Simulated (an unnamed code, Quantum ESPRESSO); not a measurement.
# ReW in the B2 ordering: electron–phonon coupling with Quantum ESPRESSO, part 2 of 5

Each step names its level of theory.

So far. Step 2 (Relaxation): The largest force is now zero by symmetry and the largest stress component 0.031 GPa. Step 3 (Second program, ground state): With these potentials, mesh and smearing the cell is at -1.4 GPa. The relaxed cell has a = 3.147 Å (conventional setting).

The structure was built from a prototype and need not be the compound's stable phase.

### Step 4. Second program, linear response: Fermi–Dirac smearing of 0.1 eV

Level of this step: DFT PBE, scalar-relativistic, plane waves, GBRV ultrasoft pseudopotentials (Quantum ESPRESSO).

ph.x gives each mode's frequency and linewidth; λ of a mode follows from Gaussian double-delta sums over the k mesh, here at four widths.

ph.in

```
phonons and couplings
 &inputph
    prefix='x',
    outdir='./tmp',
    tr2_ph=1.0d-15,
    fildyn='x.dyn',
    fildvscf='dvscf',
    ldisp=.true.,
    nq1=2,
    nq2=2,
    nq3=2,
    electron_phonon='simple',
    el_ph_ngauss=0,
    el_ph_sigma=0.00734986,
    el_ph_nsigma=4,
    alpha_mix(1)=0.5,
    amass(1)=186.207,
    amass(2)=183.84,
 /
```

Launch:

```sh
$ OMP_NUM_THREADS=1 mpirun -n 4 ph.x -nk 4 -in ph.in > ph.x.log
```

The log of the run:

```text
[banner, memory and clock lines left out]
Program PHONON v.7.5

     ./tmp/x.save/

     IMPORTANT: XC functional enforced from input :
     Exchange-correlation= PBE
                           (   1   4   3   4   0   0   0)
     Any further DFT definition will be discarded
     Please, verify this is what you really want

     G-vector sticks info

     negative rho (up, down):  2.019E-01 0.000E+00
     Reading collected, re-writing distributed wavefunctions in ./tmp/

     Dynamical matrices for ( 2, 2, 2)  uniform grid of q-points
     (   4 q-points):
       N         xq(1)         xq(2)         xq(3)
       1   0.000000000   0.000000000   0.000000000
       2   0.000000000   0.000000000  -0.500000000
       3   0.000000000  -0.500000000  -0.500000000
       4  -0.500000000  -0.500000000  -0.500000000

     Number and degeneracy of irreps per q-point
       N         xq(1)         xq(2)         xq(3)   N irreps
       1   0.000000000   0.000000000   0.000000000       2
        3   3
       2   0.000000000   0.000000000  -0.500000000       4
        1   2   1   2
       3   0.000000000  -0.500000000  -0.500000000       4
        1   1   2   2
       4  -0.500000000  -0.500000000  -0.500000000       2
        3   3

     Saving dvscf to file. Distribute only q points, not irreducible representations.

     Calculation of q =    0.0000000   0.0000000   0.0000000

     phonons and couplings

     bravais-lattice index     =            1
     lattice parameter (alat)  =       5.9467  a.u.
     unit-cell volume          =     210.2933 (a.u.)^3
     number of atoms/cell      =            2
     number of atomic types    =            2
     kinetic-energy cut-off    =      45.0000  Ry
     charge density cut-off    =     360.0000  Ry
     convergence threshold     =      1.0E-15
     beta                      =       0.5000
     number of iterations used =            4
     Exchange-correlation= PBE
                           (   1   4   3   4   0   0   0)

     celldm(1)=    5.94669  celldm(2)=    0.00000  celldm(3)=    0.00000
     celldm(4)=    0.00000  celldm(5)=    0.00000  celldm(6)=    0.00000

     crystal axes: (cart. coord. in units of alat)
               a(1) = (  1.0000  0.0000  0.0000 )
               a(2) = (  0.0000  1.0000  0.0000 )
               a(3) = (  0.0000  0.0000  1.0000 )

     reciprocal axes: (cart. coord. in units 2 pi/alat)
               b(1) = (  1.0000  0.0000  0.0000 )
               b(2) = (  0.0000  1.0000  0.0000 )
               b(3) = (  0.0000  0.0000  1.0000 )

     Atoms inside the unit cell:

     Cartesian axes

     site n.  atom      mass           positions (alat units)
        1  Re    186.2070   tau(    1) = (    0.00000    0.00000    0.00000  )
        2  W     183.8400   tau(    2) = (    0.50000    0.50000    0.50000  )

     Computing dynamical matrix for
                    q = (   0.0000000   0.0000000   0.0000000 )

     49 Sym.Ops. (with q -> -q+G )

     G cutoff =  322.4727  (  24207 G-vectors)     FFT grid: ( 36, 36, 36)
     G cutoff =  161.2364  (   8601 G-vectors)  smooth grid: ( 25, 25, 25)

     number of k points=    20  Fermi-Dirac smearing, width (Ry)=  0.0073

     PseudoPot. # 1 for Re read from file:
     ./pseudo/Re.upf
     Pseudo is Ultrasoft + core correction, Zval = 15.0
     Using radial grid of  981 points,  8 beta functions with:
                l(1) =   0
                l(2) =   0
                l(3) =   1
                l(4) =   1
                l(5) =   2
                l(6) =   2
                l(7) =   3
                l(8) =   3
     Q(r) pseudized with  8 coefficients,  rinner =    1.150   1.150   1.150
                                                       1.150   1.150   1.150
                                                       1.150

     PseudoPot. # 2 for W  read from file:
     ./pseudo/W.upf
     Pseudo is Ultrasoft + core correction, Zval = 14.0
     Using radial grid of  923 points,  8 beta functions with:
                l(1) =   0
                l(2) =   0
                l(3) =   0
                l(4) =   1
                l(5) =   1
                l(6) =   2
                l(7) =   2
                l(8) =   3
     Q(r) pseudized with  6 coefficients,  rinner =    1.350   1.350   1.350
                                                       1.350   1.350   1.350
                                                       1.350

     Mode symmetry, O_h (m-3m)  point group:

     Atomic displacements:
     There are    2 irreducible representations

     Representation     1      3 modes -  To be done

     Representation     2      3 modes -  To be done

     Alpha used in Ewald sum =   2.8000

     negative rho (up, down):  2.019E-01 0.000E+00

     Representation #   1 modes #   1   2   3

     Self-consistent Calculation

     Pert. #  1: Fermi energy shift (Ry) =     0.0000E+00     0.0000E+00
     Pert. #  2: Fermi energy shift (Ry) =     0.0000E+00     0.0000E+00
     Pert. #  3: Fermi energy shift (Ry) =     0.0000E+00     0.0000E+00

      thresh= 1.000E-02 alpha_mix =  0.500 |ddv_scf|^2 =  4.140E-06

     Pert. #  1: Fermi energy shift (Ry) =     0.0000E+00     0.0000E+00
     Pert. #  2: Fermi energy shift (Ry) =     0.0000E+00     0.0000E+00
     Pert. #  3: Fermi energy shift (Ry) =     0.0000E+00     0.0000E+00

      thresh= 2.035E-04 alpha_mix =  0.500 |ddv_scf|^2 =  9.868E-08

     Pert. #  1: Fermi energy shift (Ry) =     0.0000E+00     0.0000E+00
     Pert. #  2: Fermi energy shift (Ry) =     0.0000E+00     0.0000E+00
     Pert. #  3: Fermi energy shift (Ry) =     0.0000E+00     0.0000E+00

      thresh= 3.141E-05 alpha_mix =  0.500 |ddv_scf|^2 =  5.663E-09

     Pert. #  1: Fermi energy shift (Ry) =     0.0000E+00     0.0000E+00
     Pert. #  2: Fermi energy shift (Ry) =     0.0000E+00     0.0000E+00
     Pert. #  3: Fermi energy shift (Ry) =     0.0000E+00     0.0000E+00

      thresh= 7.525E-06 alpha_mix =  0.500 |ddv_scf|^2 =  2.002E-10

     Pert. #  1: Fermi energy shift (Ry) =     0.0000E+00     0.0000E+00
     Pert. #  2: Fermi energy shift (Ry) =     0.0000E+00     0.0000E+00
     Pert. #  3: Fermi energy shift (Ry) =     0.0000E+00     0.0000E+00

      thresh= 1.415E-06 alpha_mix =  0.500 |ddv_scf|^2 =  1.621E-12

     Pert. #  1: Fermi energy shift (Ry) =     0.0000E+00     0.0000E+00
[...]
thresh= 1.273E-07 alpha_mix =  0.500 |ddv_scf|^2 =  2.867E-14

[...]
thresh= 1.693E-08 alpha_mix =  0.500 |ddv_scf|^2 =  2.438E-15

[...]
thresh= 4.937E-09 alpha_mix =  0.500 |ddv_scf|^2 =  3.680E-17

     End of self-consistent calculation

     Convergence has been achieved

[...]
k = 0.1667 0.1667 0.3333 (  1076 PWs)   bands (ev):

[...]
k = 0.1667 0.1667-0.5000 (  1090 PWs)   bands (ev):

[...]
k = 0.1667 0.3333 0.3333 (  1076 PWs)   bands (ev):

[...]
k =-0.3333-0.1667-0.1667 (  1076 PWs)   bands (ev):

[...]
k = 0.1667 0.3333-0.5000 (  1058 PWs)   bands (ev):

[...]
k =-0.3333-0.1667-1.0000 (  1076 PWs)   bands (ev):

[...]
k = 0.1667-0.5000-0.5000 (  1048 PWs)   bands (ev):

[...]
k =-0.3333-1.0000-1.0000 (  1081 PWs)   bands (ev):

[...]
k = 0.3333 0.3333 0.3333 (  1057 PWs)   bands (ev):

[...]
k =-0.1667-0.1667-0.1667 (  1081 PWs)   bands (ev):

[...]
k = 0.3333 0.3333-0.5000 (  1064 PWs)   bands (ev):

[...]
k =-0.1667-0.1667-1.0000 (  1065 PWs)   bands (ev):

[...]
k = 0.3333-0.5000-0.5000 (  1064 PWs)   bands (ev):

[...]
k =-0.1667-1.0000-1.0000 (  1065 PWs)   bands (ev):

[...]
13.9936  17.4386  17.5869  21.4149  21.4149  21.7515  24.0294  25.2355
    25.8958  25.8958  27.1460  29.4261  33.9034  33.9034  38.8513  39.0280

          k =-0.5000-0.5000-0.5000 (  1064 PWs)   bands (ev):

   -56.9981 -50.9414 -18.9272 -18.9272 -18.9272 -15.2870 -15.2870 -15.2870
    19.7434  19.7434  19.7434  20.0243  20.0243  20.0243  25.1894  25.1894
    26.5576  26.5576  29.0691  30.1194  34.7805  35.4140  35.4140  35.4140

          k =-1.0000-1.0000-1.0000 (  1045 PWs)   bands (ev):

   -57.0181 -50.9680 -18.8230 -18.8230 -18.8230 -15.0329 -15.0329 -15.0329
    13.3387  17.0940  17.0940  21.4566  21.4566  21.4566  24.9202  24.9202
    27.7424  27.7424  27.7424  31.3245  31.3245  31.3245  39.0899  45.8663

     the Fermi energy is    23.6063 ev

     Writing config to output data dir ./tmp/_ph0/x.q_4/x.save/ :
     XML data file

     phonons and couplings

     bravais-lattice index     =            1
     lattice parameter (alat)  =       5.9467  a.u.
     unit-cell volume          =     210.2933 (a.u.)^3
     number of atoms/cell      =            2
     number of atomic types    =            2
     kinetic-energy cut-off    =      45.0000  Ry
     charge density cut-off    =     360.0000  Ry
     convergence threshold     =      1.0E-15
     beta                      =       0.5000
     number of iterations used =            4
     Exchange-correlation= PBE
                           (   1   4   3   4   0   0   0)

     celldm(1)=    5.94669  celldm(2)=    0.00000  celldm(3)=    0.00000
     celldm(4)=    0.00000  celldm(5)=    0.00000  celldm(6)=    0.00000

     crystal axes: (cart. coord. in units of alat)
               a(1) = (  1.0000  0.0000  0.0000 )
               a(2) = (  0.0000  1.0000  0.0000 )
               a(3) = (  0.0000  0.0000  1.0000 )

     reciprocal axes: (cart. coord. in units 2 pi/alat)
               b(1) = (  1.0000  0.0000  0.0000 )
               b(2) = (  0.0000  1.0000  0.0000 )
               b(3) = (  0.0000  0.0000  1.0000 )

     Atoms inside the unit cell:

     Cartesian axes

     site n.  atom      mass           positions (alat units)
        1  Re    186.2070   tau(    1) = (    0.00000    0.00000    0.00000  )
        2  W     183.8400   tau(    2) = (    0.50000    0.50000    0.50000  )

     Computing dynamical matrix for
                    q = (  -0.5000000  -0.5000000  -0.5000000 )

     49 Sym.Ops. (with q -> -q+G )

     G cutoff =  322.4727  (  24207 G-vectors)     FFT grid: ( 36, 36, 36)
     G cutoff =  161.2364  (   8601 G-vectors)  smooth grid: ( 25, 25, 25)

     number of k points=    40  Fermi-Dirac smearing, width (Ry)=  0.0073

     PseudoPot. # 1 for Re read from file:
     ./pseudo/Re.upf
     Pseudo is Ultrasoft + core correction, Zval = 15.0
     Using radial grid of  981 points,  8 beta functions with:
[...]
Q(r) pseudized with  8 coefficients,  rinner =    1.150   1.150   1.150
                                                       1.150   1.150   1.150
                                                       1.150

     PseudoPot. # 2 for W  read from file:
     ./pseudo/W.upf
     Pseudo is Ultrasoft + core correction, Zval = 14.0
     Using radial grid of  923 points,  8 beta functions with:
                l(1) =   0
                l(2) =   0
                l(3) =   0
                l(4) =   1
                l(5) =   1
                l(6) =   2
                l(7) =   2
                l(8) =   3
     Q(r) pseudized with  6 coefficients,  rinner =    1.350   1.350   1.350
                                                       1.350   1.350   1.350
                                                       1.350

     Mode symmetry, O_h (m-3m)  point group:

     Atomic displacements:
     There are    2 irreducible representations

     Representation     1      3 modes -  To be done

     Representation     2      3 modes -  To be done

     Alpha used in Ewald sum =   2.8000

     negative rho (up, down):  2.019E-01 0.000E+00

     Representation #   1 modes #   1   2   3

     Self-consistent Calculation

[...]
End of self-consistent calculation

     Convergence has been achieved

     Representation #   2 modes #   4   5   6

     Self-consistent Calculation

      thresh= 1.000E-02 alpha_mix =  0.500 |ddv_scf|^2 =  1.382E-05

      thresh= 3.718E-04 alpha_mix =  0.500 |ddv_scf|^2 =  8.397E-07

      thresh= 9.164E-05 alpha_mix =  0.500 |ddv_scf|^2 =  8.668E-09

      thresh= 9.310E-06 alpha_mix =  0.500 |ddv_scf|^2 =  7.414E-11

      thresh= 8.610E-07 alpha_mix =  0.500 |ddv_scf|^2 =  1.252E-12

      thresh= 1.119E-07 alpha_mix =  0.500 |ddv_scf|^2 =  9.964E-14

      thresh= 3.157E-08 alpha_mix =  0.500 |ddv_scf|^2 =  2.058E-15

      thresh= 4.537E-09 alpha_mix =  0.500 |ddv_scf|^2 =  3.565E-17

     End of self-consistent calculation

     Convergence has been achieved

     Number of q in the star =    1
     List of q in the star:
          1  -0.500000000  -0.500000000  -0.500000000

     Diagonalizing the dynamical matrix

     q = (   -0.500000000  -0.500000000  -0.500000000 )

 **************************************************************************
     freq (    1) =       4.513704 [THz] =     150.560957 [cm-1]
     freq (    2) =       4.513704 [THz] =     150.560957 [cm-1]
     freq (    3) =       4.513704 [THz] =     150.560957 [cm-1]
     freq (    4) =       4.808353 [THz] =     160.389393 [cm-1]
     freq (    5) =       4.808353 [THz] =     160.389393 [cm-1]
     freq (    6) =       4.808353 [THz] =     160.389393 [cm-1]
 **************************************************************************

     Mode symmetry, O_h (m-3m)  point group:

     freq (   1-   3) =        150.6  [cm-1]   --> T_1u G_15  G_4-
     freq (   4-   6) =        160.4  [cm-1]   --> T_2g G_25' G_5+

     Gaussian Broadening:   0.007 Ry, ngauss=   0
     DOS =  7.690694 states/spin/Ry/Unit Cell at Ef= 23.596207 eV
     double delta at Ef = 63.707247
[...]
Gaussian Broadening:   0.015 Ry, ngauss=   0
     DOS =  9.560246 states/spin/Ry/Unit Cell at Ef= 23.606635 eV
     double delta at Ef = 93.208524
[...]
Gaussian Broadening:   0.022 Ry, ngauss=   0
     DOS =  9.507335 states/spin/Ry/Unit Cell at Ef= 23.608755 eV
     double delta at Ef = 86.916014
[...]
lambda(    5)=  0.0226   gamma=    4.74 GHz
     lambda(    6)=  0.0226   gamma=    4.74 GHz

     Gaussian Broadening:   0.029 Ry, ngauss=   0
     DOS =  9.733523 states/spin/Ry/Unit Cell at Ef= 23.601866 eV
     double delta at Ef =104.420478
     lambda(    1)=  0.1338   gamma=   25.33 GHz
     lambda(    2)=  0.1338   gamma=   25.33 GHz
     lambda(    3)=  0.1338   gamma=   25.33 GHz
     lambda(    4)=  0.0482   gamma=   10.35 GHz
     lambda(    5)=  0.0482   gamma=   10.35 GHz
     lambda(    6)=  0.0482   gamma=   10.35 GHz
```

This step gave:

```
highest frequency, solved or plainly interpolated : 199.2 cm⁻¹
omega log against width                           : 13.62, 13.89, 13.91, 14.18 meV, at widths 0.1 to 0.4 eV
```

As ph.x prints them, no sum rule imposed; at the zone centre the sum is no linewidth. Double-delta sums:

| q1 | q2 | q3 | star | mode | omega (meV) | lambda_q, sigma 0.1 eV | lambda_q, sigma 0.2 eV | lambda_q, sigma 0.3 eV | lambda_q, sigma 0.4 eV | half width at sigma 0.2 (meV) |
| --- | --- | --- | --- | --- | --- | --- | --- | --- | --- | --- |
| 0 | 0 | 0 | 1 | 1 | 0.1597 | 0 | 0 | 0 | 0 | 0 |
| 0 | 0 | 0 | 1 | 2 | 0.1597 | 0 | 0 | 0 | 0 | 0 |
| 0 | 0 | 0 | 1 | 3 | 0.1597 | 0 | 0 | 0 | 0 | 0 |
| 0 | 0 | 0 | 1 | 4 | 16.34 | 0.2475 | 0.1877 | 0.1402 | 0.1806 | 0.1106 |
| 0 | 0 | 0 | 1 | 5 | 16.34 | 0.2475 | 0.1877 | 0.1402 | 0.1806 | 0.1106 |
| 0 | 0 | 0 | 1 | 6 | 16.34 | 0.2475 | 0.1877 | 0.1402 | 0.1806 | 0.1106 |
| 0 | 0 | -0.5 | 3 | 1 | 15.37 | 0.0022 | 0.0221 | 0.0925 | 0.1339 | 0.01154 |
| 0 | 0 | -0.5 | 3 | 2 | 15.37 | 0.0022 | 0.0221 | 0.0925 | 0.1339 | 0.01154 |
| 0 | 0 | -0.5 | 3 | 3 | 16.72 | 0 | 0.0103 | 0.0412 | 0.0524 | 0.006328 |
| 0 | 0 | -0.5 | 3 | 4 | 16.72 | 0 | 0.0103 | 0.0412 | 0.0524 | 0.006328 |
| 0 | 0 | -0.5 | 3 | 5 | 19.98 | 0 | 0.0029 | 0.0373 | 0.0877 | 0.002564 |
| 0 | 0 | -0.5 | 3 | 6 | 22.11 | 0 | 9.00e-4 | 0.0179 | 0.0525 | 9.51e-4 |
| 0 | -0.5 | -0.5 | 3 | 1 | 10.88 | 0.1974 | 0.1816 | 0.1582 | 0.1562 | 0.04744 |
| 0 | -0.5 | -0.5 | 3 | 2 | 10.88 | 0.1974 | 0.1816 | 0.1582 | 0.1562 | 0.04744 |
| 0 | -0.5 | -0.5 | 3 | 3 | 11.3 | 0.0521 | 0.1628 | 0.3325 | 0.3998 | 0.04591 |
| 0 | -0.5 | -0.5 | 3 | 4 | 13.48 | 0.1162 | 0.2567 | 0.2165 | 0.2212 | 0.1029 |
| 0 | -0.5 | -0.5 | 3 | 5 | 24.69 | 0.0233 | 0.0374 | 0.0332 | 0.0354 | 0.05037 |
| 0 | -0.5 | -0.5 | 3 | 6 | 24.69 | 0.0233 | 0.0374 | 0.0332 | 0.0354 | 0.05037 |
| -0.5 | -0.5 | -0.5 | 1 | 1 | 18.67 | 0.2255 | 0.2584 | 0.1764 | 0.1338 | 0.1988 |
| -0.5 | -0.5 | -0.5 | 1 | 2 | 18.67 | 0.2255 | 0.2584 | 0.1764 | 0.1338 | 0.1988 |
| -0.5 | -0.5 | -0.5 | 1 | 3 | 18.67 | 0.2255 | 0.2584 | 0.1764 | 0.1338 | 0.1988 |
| -0.5 | -0.5 | -0.5 | 1 | 4 | 19.89 | 0 | 0.0019 | 0.0226 | 0.0482 | 0.001696 |
| -0.5 | -0.5 | -0.5 | 1 | 5 | 19.89 | 0 | 0.0019 | 0.0226 | 0.0482 | 0.001696 |
| -0.5 | -0.5 | -0.5 | 1 | 6 | 19.89 | 0 | 0.0019 | 0.0226 | 0.0482 | 0.001696 |

Mean over the q mesh without its centre; few wavevectors enter, so none of the widths can be taken as converged. Coupling constant λ, lambda against Gaussian width:

| Gaussian width (eV) | coupling constant λ, lambda |
| --- | --- |
| 0.100 | 0.360 |
| 0.200 | 0.508 |
| 0.300 | 0.623 |
| 0.400 | 0.728 |

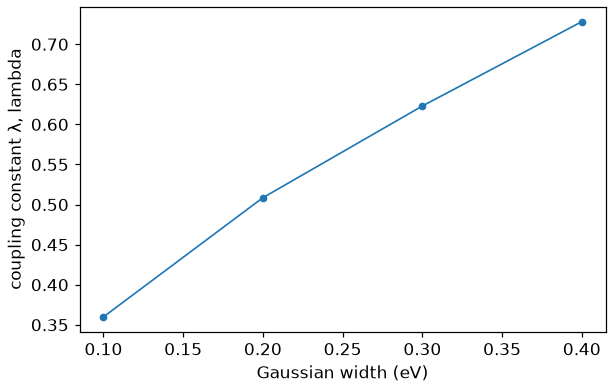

Coupling constant λ, lambda, plotted against Gaussian width.

λ runs from 0.360 at 0.1 eV to 0.728 at 0.4 eV.

(Continued in part 3 of 5.)

[Logs are printed without paths, hosts, clocks, repeated set-up lines and the standing remarks that a program may print on its own settings, such as how far it seeks lower states.]

[Hosts, paths, dates, database ids (printed as entryN), source tags and the programs' standing remarks are cut or masked in the printed files.]
